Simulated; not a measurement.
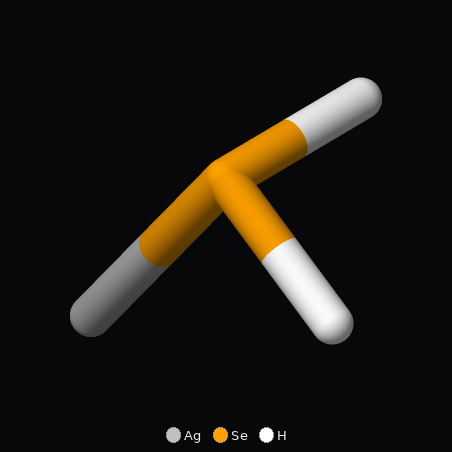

State: charge +1, singlet.

Count the atoms of each element.

AgH2Se(+), 4 atoms: 1 silver, 2 hydrogen and 1 selenium.

Count the bonded pairs by element.

2 Se–H, 1 Ag–Se. Sticks follow a distance rule.

More results for the same structure follow; atom numbers are the same in all pictures, views and colours differ. The computed structure is the end point of a PBE0-D4/def2-TZVP optimisation.

### Shape

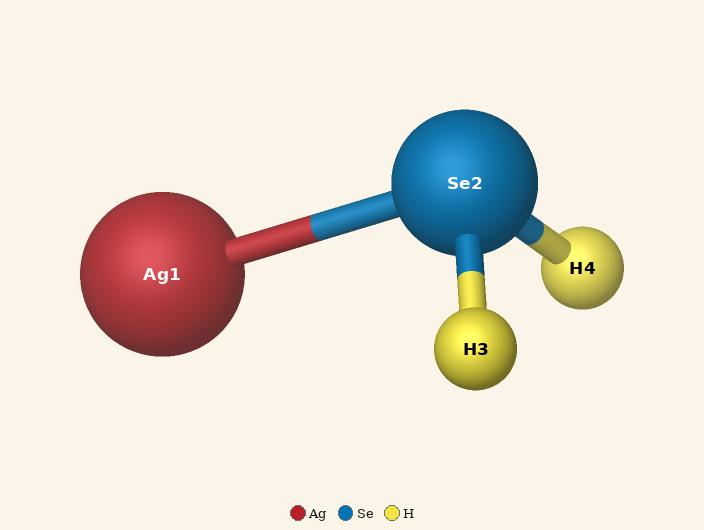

The atoms are numbered.

Describe the coordination of atom 2.

Se2 has 3 neighbours (Ag1 at 2.54, H3 at 1.47, H4 at 1.47 Å); the arrangement is trigonal pyramidal.

### Electronic properties

Method: RKS PBE0-D4/def2-TZVPPD, core potentials on Ag.

Estimate the HOMO energy (Kohn–Sham orbital).

−13.49 eV.

Estimate the LUMO energy (Kohn–Sham orbital).

−7.81 eV.

### Vibrations

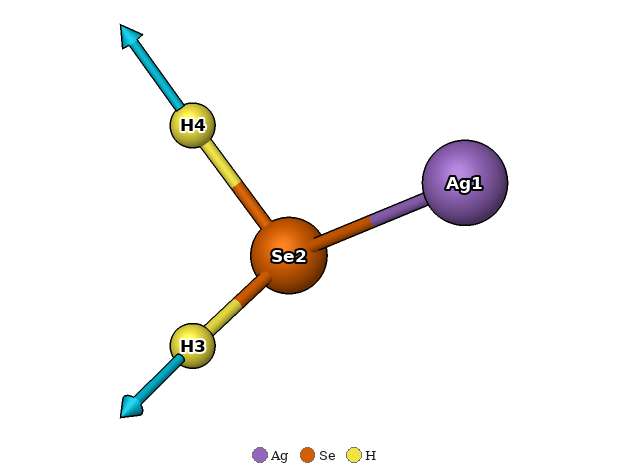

The arrows show one normal mode. Harmonic vibrations computed with RKS PBE0-D4/def2-TZVP, core potentials on Ag at a stationary point of the same level.

Describe the motion.

Mostly in-phase stretching of 2 Se–H bonds.

At what wavenumber does it lie?

2424 cm⁻¹; it is mode 5 of 6 counted from the lowest.

### Charges

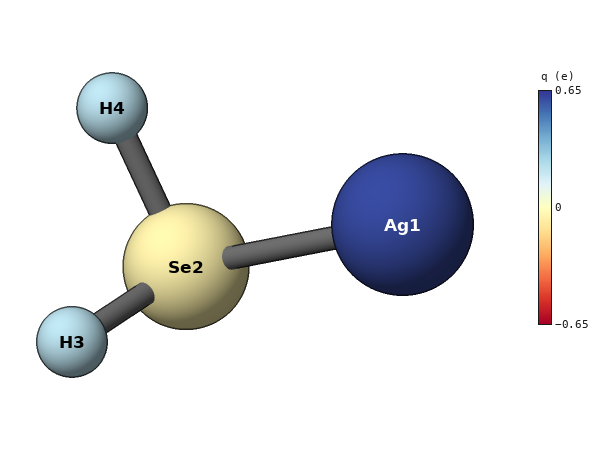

Atoms are coloured by their Mulliken charges. Properties computed with RKS PBE0-D4/def2-TZVP, core potentials on Ag.

List the Mulliken charges.

```
atom  value (e)
 Ag1       0.61
 Se2      −0.05
  H3       0.22
  H4       0.22
```

Mulliken values depend strongly on the basis set and can even reverse the polarity of a bond.

Wall-clock times with 4 atoms in the input: PBE0-D4/def2-TZVPPD, 3.4 s; PBE0-D4/def2-TZVP relaxation, 12 s; PBE0-D4/def2-TZVP vibrational analysis, 23 s. They ran on 2 threads of Arm Neoverse V1. Launch command: `dft run in.yaml --threads 2 --pin off --events-out ev --progress --plain --max-ram 5222MiB`. This isn't a like-for-like benchmark. The hosts were shared, so the times are rough. The program was a development build.
